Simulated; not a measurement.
# What GeCl2 (model cell, started as rutile) distorts into, part 3 of 3

Aim: this structure of GeCl2 (model cell, started as rutile) is to be tested for unstable modes, and one is followed downhill.

DFT r2SCAN, scalar-relativistic, plane waves, PAW.

So far. Step 5 (Energy along the mode, all amplitudes (two of the runs …): The lowest of the steps tried is at 0.14 Å, 8.17 meV/atom below the parent; the bottom of the well need not coincide with a step. Step 7 (The new phase in its own primitive cell): The largest force component left is 0.41 meV/Å and the pressure is 0.000 GPa, within the tolerances set. The cell now holds 29.08 Å³/atom. The relaxed cell has a, b, c = 3.817, 6.879, 6.644 Å (conventional setting).

The structure was built from a prototype and need not be the compound's stable phase.

## Step 8: Modes of the new phase, k-mesh 6×4×4

A relaxed structure may still be a saddle point, so its zone-centre modes are computed. The response to a homogeneous field gives the Born charges and the dielectric tensor.

input.yaml

```yaml
crystal:
  lattice:
    - [3.8171872372, 0.0, 0.0]
    - [0.0, 6.8789535276, 0.0]
    - [0.0, 0.0, 6.643963255]
  atoms:
    - { symbol: Ge, position: [0.0, 0.7771725459, 0.9629415356] }
    - { symbol: Ge, position: [0.5, 0.2228274541, 0.4629415356] }
    - { symbol: Cl, position: [0.0, 0.368634926, 0.2670209329] }
    - { symbol: Cl, position: [0.0, 0.0612955496, 0.7842683276] }
    - { symbol: Cl, position: [0.5, 0.631365074, 0.7670209329] }
    - { symbol: Cl, position: [0.5, 0.9387044504, 0.2842683276] }
kpoints:
  mp_grid: { grid: [6, 4, 4] }
hamiltonian:
  xc: r2scan
scf:
  occupations: { method: fixed }
output:
  eigenvalues: true
phonons:
  method: dfpt
  dielectric: true
  rigid_motions: translations
```

Command:

```sh
$ dft run input.yaml --threads 8 --pin off --max-ram 14336MiB --backend cpu --events-out ev --progress --plain --runs-dir out
```

Numbers of over 12 decimals in the logs are rounded to 6 here.

Output:

```text
[...]
Crystal: 6 atoms, lattice volume = 174.459 Å³
Basis set: ecut = 500 eV, 4421 PW (Γ), exchange–correlation on 150×270×250 points (125 copies of the dense FFT grid, shifted against one another)
Bands: 34, of which v1, the nominal top of the filled ones, is band 28 counted from 1 (27 counted from 0)
Symmetry: 4 space group operations
k-points: 52 of 96 (irreducible under 1 space group operation, time reversal used)
[...]
SCF iter   1: F=—  HF=-12944.895569 eV  |F-HF|=—  |Δ(HF+E_count)|=         —  Δρ=5.27e-3  dr2=3.35e-2  dr2_τ=1.77e-2  ethr=1.77e-3  ⟨swp⟩=5.0  Hψ=6411  notcnv=0  defer=207
[...]
SCF iter  10: F=-12944.911358 eV  HF=-12944.911358 eV  |F-HF|=1.82e-11  |Δ(HF+E_count)|=  1.86e-10  Δρ=9.18e-8  dr2=2.39e-11  dr2_τ=1.78e-12  ethr=1.00e-12  ⟨swp⟩=13.4  Hψ=10716  notcnv=0
SCF 1 converged in 10 iterations: F = -12944.911358 eV  dr2 = 2.39e-11
[...]
── the response to a field inside a basis, on 6×4×4 k-points: an SCF that follows is theirs, and a resumed run solves both again ──
Bands: 29, of which v1, the nominal top of the filled ones, is band 28 counted from 1 (27 counted from 0)
k-points: 12 of 96 (time reversal used)
[...]
Eigensolver: Dense (12 Hₖ)
SCF iter   1: F=—  HF=-12944.810001 eV  |F-HF|=—  |Δ(HF+E_count)|=         —  Δρ=4.08e-4  dr2=6.81e-5  dr2_τ=4.27e-5  ethr=1.00e-1
[...]
SCF iter   5: F=-12944.810196 eV  HF=-12944.810196 eV  |F-HF|=1.97e-8  |Δ(HF+E_count)|=   1.37e-7  Δρ=2.88e-6  dr2=2.59e-8  dr2_τ=6.43e-10  ethr=2.89e-10
SCF 1 converged in 5 iterations: F = -12944.810196 eV  dr2 = 2.59e-8
[...]
SCF converged after 10 iterations
Free energy (F): -12944.911358 eV
[...]
Internal energy: -12944.911358 eV  (E = F + TS)
E sigma→0 (E₀):  -12944.911358 eV
Fermi energy:    2.067525 eV
[...]
--- Band table (eV; the first three rows and the last of 52) ---
  k-point 0: bands = [... 24 lower, 0.2992, 0.4330, 0.4770, 1.9885, 4.7283, 5.0343, 6.0888, 7.1036, ... 2 higher]
  k-point 1: bands = [... 24 lower, 0.2800, 0.3793, 0.7405, 1.6653, 4.9052, 5.2068, 6.2669, 6.9770, ... 2 higher]
  k-point 2: bands = [... 24 lower, 0.2685, 0.2685, 1.0883, 1.0883, 5.2465, 5.2465, 6.7047, 6.7047, ... 2 higher]
  k-point 51: bands = [... 24 lower, 0.0762, 0.0762, 0.7304, 0.7304, 6.0208, 6.0208, 6.6342, 6.6342, ... 2 higher]
[...]
ASR residual: 1.028e-3 → 0.000e0 eV/Å²; symmetrization residual: 2.903e-5 eV/Å²
  ASR residual per site (eV/Å²): 3.64e-5 3.64e-5 1.40e-4 1.03e-3 1.40e-4 1.03e-3
[...]
ε∞ (high-frequency dielectric tensor):
        4.125515    -0.000000     0.000000
       -0.000000     3.562847     0.000000
        0.000000     0.000000     3.673331
  ε⁰ (static dielectric tensor: ions relaxed, cell fixed):
       25.499982    -0.000000    -0.000000
       -0.000000     5.898815    -0.000000
       -0.000000    -0.000000     7.862015
  ε⁰ − ε∞ (ionic part):
       21.374467    -0.000000    -0.000000
       -0.000000     2.335968    -0.000000
       -0.000000    -0.000000     4.188684
  softest optical mode at Γ: 43.17 cm⁻¹; the repairs (sum rule, projections) moved no ω² at Γ by more than (3.46 cm⁻¹)²
  Born effective charges Z* (e; rows j = field, columns β = displacement):
    site 0:
         3.36810   -0.00000   -0.00000
        -0.00000    2.45413    0.11000
         0.00000   -0.53327    2.46993
    site 1:
         3.36810   -0.00000   -0.00000
        -0.00000    2.45413   -0.11000
        -0.00000    0.53327    2.46993
    site 2:
        -2.59891    0.00000   -0.00000
         0.00000   -0.88379    0.77027
        -0.00000    0.46237   -0.85554
    site 3:
        -0.76919    0.00000   -0.00000
         0.00000   -1.57034    1.14409
        -0.00000    1.44244   -1.61439
    site 4:
        -2.59891    0.00000    0.00000
         0.00000   -0.88379   -0.77027
         0.00000   -0.46237   -0.85554
    site 5:
        -0.76919    0.00000    0.00000
         0.00000   -1.57034   -1.14409
         0.00000   -1.44244   -1.61439
  Z* charge neutrality: 7.613e-3 e pre-enforcement
  solved inside a basis spanned on kpoints, on 6×4×4 k-points, its susceptibility summed on 10×6×6: ε∞ is read to err by 1.6e-2, Z* by 1.8e-2 e (field_mesh: kpoints solves on kpoints); Z* is corrected for what the basis lacks
  optical modes at Γ without the LO–TO term, one row a degenerate level:
      ω (cm⁻¹)  modes    IR ((D/Å)²/amu)
         43.17      1             0.0064
         45.15      1             0.0000
         49.20      1             0.0957
         76.62      1             0.0000
         90.78      1             0.9977
         95.09      1            13.8454
         99.99      1             0.1252
        111.31      1             0.0000
        115.99      1             2.9230
        123.67      1             0.3058
        140.96      1             0.2804
        226.22      1             6.3550
        239.10      1             6.6014
[...]
optical modes at Γ + LO–TO along q̂ = [1.0000, 0.0000, 0.0000]:
      ω (cm⁻¹)  modes    IR ((D/Å)²/amu)
[...]
optical modes at Γ + LO–TO along q̂ = [0.0000, 1.0000, 0.0000]:
      ω (cm⁻¹)  modes    IR ((D/Å)²/amu)
[...]
optical modes at Γ + LO–TO along q̂ = [0.0000, 0.0000, 1.0000]:
      ω (cm⁻¹)  modes    IR ((D/Å)²/amu)
[...]
76.62      1             0.0000
         95.09      1            13.8454
         99.99      1             0.1252
        100.43      1             0.2911
        111.31      1             0.0000
        115.99      1             2.9230
        126.83      1             0.1768
        140.96      1             0.2804
        226.22      1             6.3550
        256.52      1             0.5657
        314.99      1            10.3349
        319.83      1             3.7693
```

The job ended after 8.5 min (8 threads of Arm Neoverse N1, shared host; peak memory 4.1 GiB; 65 min of CPU time).

This step gave:

| Item | Value |
| --- | --- |
| sum-rule residual before enforcement | 0.001028 eV/Å² |
| miss of the charge sum rule | 0.007613 e |
| estimated error of the dielectric tensor | 0.01611 |
| estimated error of the Born charges | 0.01848 e |
| point group | mm2 |
| highest optical mode at the zone centre (no LO-TO term) | 319.8 cm⁻¹ |
| lowest optical zone-centre mode | 43.17 cm⁻¹ |
| mean high-frequency dielectric constant | 3.787 |
| largest Born charge (third of the trace) | 2.764 e |
| mean static dielectric constant | 13.09 |
| top of the zone-centre spectrum with the field | 348.5 cm⁻¹ |

Without the LO-TO term. Patterns of degenerate modes are one choice out of their space. The modes at Γ (shares of kinetic energy by element, %):

```csv
mode,frequency (cm⁻¹),symmetry,Ge %,Cl %
1,0.0,acoustic,51,49
2,0.0,acoustic,51,49
3,0.0,acoustic,51,49
4,43.2,B2,23,77
5,45.1,A2,90,10
6,49.2,A1,10,90
7,76.6,A2,1,99
8,90.8,A1,49,51
9,95.1,B1,49,51
10,100.0,B2,38,62
11,111.3,A2,10,90
12,116.0,B1,0,100
13,123.7,A1,19,81
14,141.0,B2,21,79
15,226.2,B2,37,63
16,239.1,A1,31,69
17,269.7,A1,41,59
18,319.8,B2,30,70
```

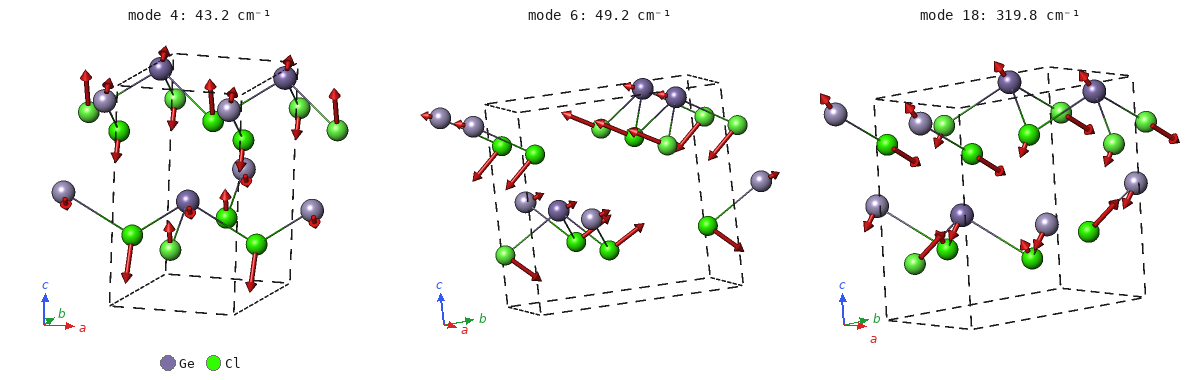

Displacement patterns of modes 4, 6 and 18 at Γ; arrows are exaggerated. Some periodic images of atoms are drawn too.

Optical modes at the zone centre, without and with the macroscopic field of the longitudinal modes; each column is sorted by frequency, so a row need not hold one and the same mode. Modes with and without the field, by row:

```csv
rank among optical modes,no field (cm⁻¹),"q along (1, 0, 0) (cm⁻¹)","q along (0, 1, 0) (cm⁻¹)","q along (0, 0, 1) (cm⁻¹)"
1,43.2,43.2,43.3,43.2
2,45.1,45.1,45.1,45.1
3,49.2,49.2,49.2,50.6
4,76.6,76.6,76.6,76.6
5,90.8,90.8,90.8,95.1
6,95.1,100,95.1,100
7,100,111.3,101.2,100.4
8,111.3,112.4,111.3,111.3
9,116,123.7,116,116
10,123.7,141,123.7,126.8
11,141,226.2,142.8,141
12,226.2,239.1,239.1,226.2
13,239.1,244.1,259.6,256.5
14,269.7,269.7,269.7,315
15,319.8,319.8,348.5,319.8
```

Born charge (rows field, columns displacement) (e), principal values of the symmetric part by kind of site:

```csv
atom,atoms with these values,low,middle,high,mean
Ge1,2,2.25,2.67,3.37,2.76
Cl3,2,-2.60,-1.49,-0.25,-1.45
Cl4,2,-2.89,-0.77,-0.30,-1.32
```

In full for Cl3:

```
-2.60  0.00  0.00
 0.00 -0.88  0.77
 0.00  0.46 -0.86
```

High-frequency dielectric tensor:

```
4.13 0.00 0.00
0.00 3.56 0.00
0.00 0.00 3.67
```

Static dielectric tensor (ions relaxed, fixed cell):

```
25.50  0.00  0.00
 0.00  5.90  0.00
 0.00  0.00  7.86
```

Transverse modes. Infrared lines, with heights relative to the strongest:

```csv
position (cm⁻¹),label,relative intensity
43,B2,0.0
45,A2,0.0
49,A1,0.7
77,A2,0.0
91,A1,7.2
95,B1,100
100,B2,0.9
111,A2,0.0
116,B1,21
124,A1,2.2
141,B2,2.0
226,B2,46
239,A1,48
270,A1,24
320,B2,27
```

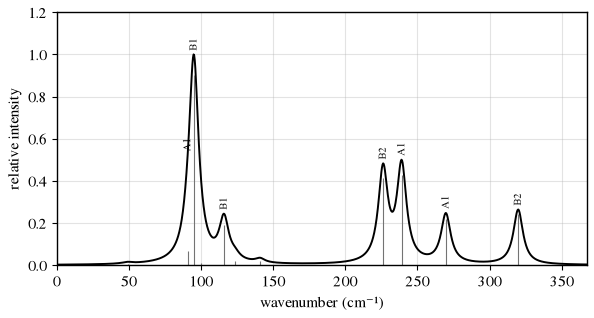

The infrared spectrum, broadened with Lorentzians of width 8 cm⁻¹; bars mark the lines.

Before it was imposed, the acoustic sum rule was missed by 0.0010 eV/Å² and the charge sum rule by 0.0076 e. Small misses are needed for a sound result but don't prove that mesh and cutoff are converged. The lowest optical mode is real, 43.2 cm⁻¹.

## Step 9: Results

* unstable mode of the parent: q = (0, 0, 0), 101i cm⁻¹
* depth at the lowest point sampled: 8.17 meV/atom
* largest atomic shift at that point: 0.14 Å
* space group reached (within 0.01 Å): Pmn2_1
* energy gained over the parent (first relaxation, on the mesh of the frozen mode): 32.5 meV/atom
* volume per atom, phase reached: 29.1 Å³
* gap on the k-mesh, phase reached: 2.66 eV
* lowest optical zone-centre mode, phase reached: 43.2 cm⁻¹
* highest optical mode at the zone centre (no LO-TO term), phase reached: 320 cm⁻¹

Along this mode the structure falls into Pmn2_1, 32.5 meV/atom below the parent. At the parent's cell the well is 8.174 meV/atom deep on the steps tried, with its lowest point at a shift of 0.14 Å. Relaxing atoms and cell changes the gain by +24.33 meV/atom against the lowest step (energies at zero smearing). Most of the total comes from this relaxation. The new phase has no imaginary mode at the zone centre of its cell; other wavevectors were not checked. Of the 6 patterns followed to their end from this parent, this one ends 19.9 meV/atom above the lowest, P4_12_12. Each path keeps the symmetry of its pattern, so a lower phase may lie along a pattern not tried. The q mesh is too sparse to interpolate, so only the solved wavevectors are given. The program warns that the interpolation holds no quadrupole term, so branches close to Γ can be off in this crystal. The starting cell was built on a prototype and not taken from a measurement, so the phase need not exist.

[Logs are printed without paths, hosts, clocks, repeated set-up lines and the standing remarks that a program may print on its own settings, such as how far it seeks lower states.]

[Hosts, paths, dates, database ids (printed as entryN), source tags and the programs' standing remarks are cut or masked in the printed files.]
